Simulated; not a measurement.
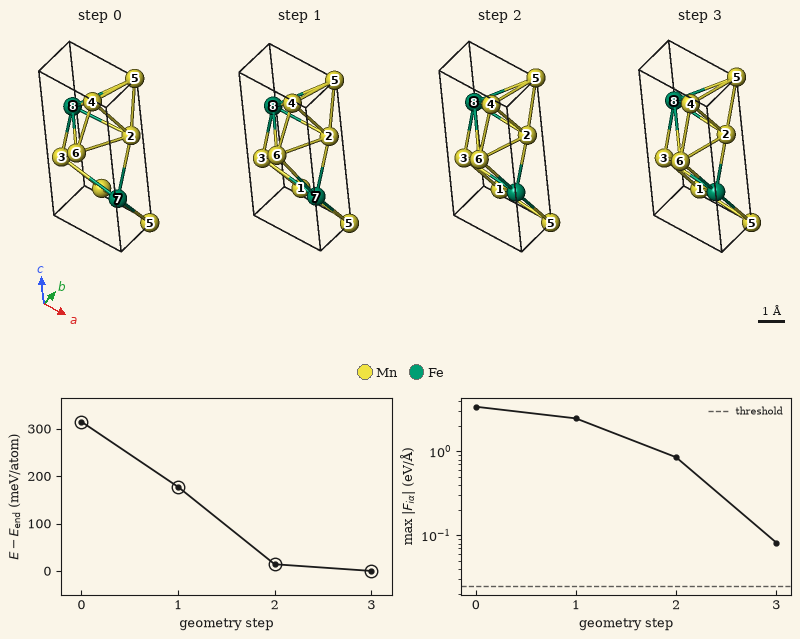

Frames of a relaxation of a crystal of Mn3Fe (a generated structure, set up in P1) (coarse preliminary run), marked on the history of the run. Style: ball-and-stick. Shown: the cell of the calculation, reduced to other axes, slightly off an axis. Lengths and directions refer to the drawn axes.

Method: DFT PBE, scalar-relativistic, plane waves, PAW. Set-up: plane-wave cutoff 420 eV; k-point mesh 6 × 6 × 6; occupations gaussian; smearing width 0.2 eV; collinear spin; cell and atoms relaxed; force threshold 0.025 eV/Å; at most 60 steps.

**What happens along the run?**

The run was cut off at its time limit before the relaxation converged, so the last structure is only a point on the way. The energy falls by 315 meV per atom in 3 geometry steps. The largest force component goes from 3.4 to 0.082 eV/Å. The pressure goes from 6.12 to −0.25 GPa. The largest move relative to the cell is that of Mn6, 0.40 Å along [3 −1 −2]. Largest moves by element: Mn 0.40 Å, Fe 0.29 Å. The drawn cell changes as follows: a 3.986 → 4.023 Å (+0.9 %), b 4.037 → 4.019 Å (−0.5 %), c 6.918 → 6.965 Å (+0.7 %), α 106.8° → 106.7°, β 90.0° → 90.1°, γ 119.5° → 119.9°; the volume changes by +0.7 %. Some distances before and after: Mn6–Fe7 3.452 → 2.839 Å, Mn6–Fe8 2.327 → 2.868 Å, Mn2–Mn6 1.969 → 2.477 Å, Mn4–Fe8 2.868 → 2.466 Å. Within 0.06 Å the space group is P1 at the start and Fm-3m at the end; at a tighter tolerance small leftover displacements or strains of the cell lower it. From step 0 to 1: Fe7 moves most (0.10 Å), volume −2.5 %, energy −138 meV per atom. From step 1 to 2: Mn atoms move most (0.20 Å), volume +1.6 %, energy −163 meV per atom. From step 2 to 3: Mn6 moves most (0.12 Å), volume +1.7 %, energy −14.1 meV per atom.

Run time: the PBE cell relaxation behind this (8 atoms in its input) was stopped at its time limit after 9.6 min of wall time on 4 threads of Arm Neoverse V2, with a peak memory of 1.4 GiB. Launch command: `dft run input.yaml --threads 4 --pin off --max-ram 8192MiB --backend cpu --events-out ev --progress --plain --runs-dir out`. The host was shared, and the program was a development build.
